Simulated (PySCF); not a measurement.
Atomic calculation, with input and output: Cl⁺

System: Cl⁺, configuration 1s2 2s2 2p6 3s1 3p4 4s1, multiplicity 5.
Method: unrestricted PBE, def2-TZVPPD, non-relativistic, point nucleus (PySCF).

### Input file
```python
from pyscf import gto, scf, dft, mp, cc
import basis_set_exchange as bse
mol = gto.M(atom="Cl 0 0 0", charge=1, spin=4, symmetry="D2h",
            basis=gto.basis.parse(bse.get_basis("def2-TZVPPD", elements=["Cl"], fmt="nwchem")))
mf = dft.UKS(mol, xc="PBE")
mf.irrep_nelec = {'Ag': (4, 2), 'B1u': (2, 1), 'B2u': (2, 2), 'B3u': (2, 1)}
mf.kernel()
```

The script is an equivalent of what the driver set up; the driver started from orbitals of its own, so the log can be shorter than this script's would be, and it computed the properties (radii, ⟨L²⟩, response) afterwards. It held the occupations shell by shell, which the script's counts by irreducible representation don't always enforce.

Hardware: 1 CPU thread, shared host.

### The program's output (extracts)
```
damping factor = 0
level_shift factor = 0
DIIS = <class 'pyscf.scf.diis.CDIIS'>
diis_start_cycle = 1
diis_space = 10
diis_damp = 0
SCF conv_tol = 1e-09
SCF conv_tol_grad = None
number electrons alpha = 10  beta = 6
XC functionals = PBE
    J. P. Perdew, K. Burke, and M. Ernzerhof.,  Phys. Rev. Lett. 77, 3865 (1996)
    J. P. Perdew, K. Burke, and M. Ernzerhof.,  Phys. Rev. Lett. 78, 1396 (1997)
    J. P. Perdew, K. Burke, and M. Ernzerhof.,  Phys. Rev. Lett. 77, 3865 (1996)
    J. P. Perdew, K. Burke, and M. Ernzerhof.,  Phys. Rev. Lett. 78, 1396 (1997)
cycle= 1 E= -458.540180350779  delta_E= -0.0131  |g|= 0.0477  |ddm|= 1.15
cycle= 2 E= -458.540663766319  delta_E= -0.000483  |g|= 0.0391  |ddm|= 0.403
cycle= 3 E= -458.541698367875  delta_E= -0.00103  |g|= 0.00545  |ddm|= 0.284
cycle= 4 E= -458.541707302416  delta_E= -8.93e-06  |g|= 0.00172  |ddm|= 0.00945
cycle= 5 E= -458.541709150238  delta_E= -1.85e-06  |g|= 0.000189  |ddm|= 0.00461
cycle= 6 E= -458.54170916991  delta_E= -1.97e-08  |g|= 3.9e-05  |ddm|= 0.00064
cycle= 7 E= -458.541709170832  delta_E= -9.22e-10  |g|= 2.62e-06  |ddm|= 0.000159
converged SCF energy = -458.541709170832  <S^2> = 6.001883  2S+1 = 5.0007531
```

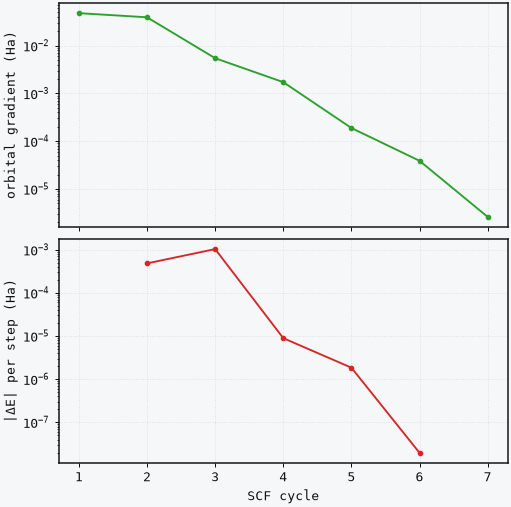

Fig. 1: Convergence: orbital gradient and change of the energy from step to step (the smallest changes aren't drawn) against the SCF cycle. The residual falls at every step. It goes from 0.048 to 2.6×10⁻⁶ in 7 steps.

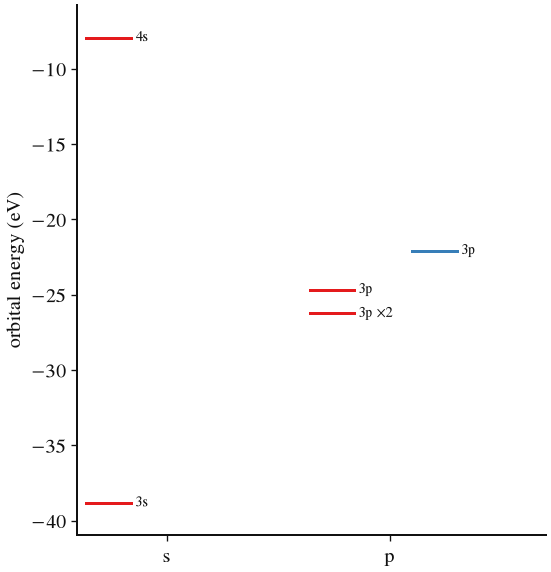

Fig. 2: Orbital energies of the mean field, from the top down to −38.8 eV, by angular momentum, α spin at the left of each column and β at the right; ×n counts the orbitals under one label. Empty levels that the record names by l alone aren't drawn. The highest filled orbital is 4s α at −7.93 eV, the lowest empty one s β at −34.1 eV.

### Results in brief

- outcome: converged
- total energy: −458.541709 hartree
- kinetic energy: 458.026133 hartree
- ⟨S²⟩: 6.002
- ⟨L²⟩: 3.59
- SCF iterations: 7
- CPU time: 0.85 s (integrals apart)

### Notes

The driver held the occupations shell by shell, and empty d levels lie below the filled 4s. The script shown fixes the counts by irreducible representation only, so by itself it can fall to another configuration. This is not the ground configuration of the species. ⟨L²⟩ departs from that of the intended term, so the determinant mixes terms. Caveats: populations left the configuration by 0.26 electrons.
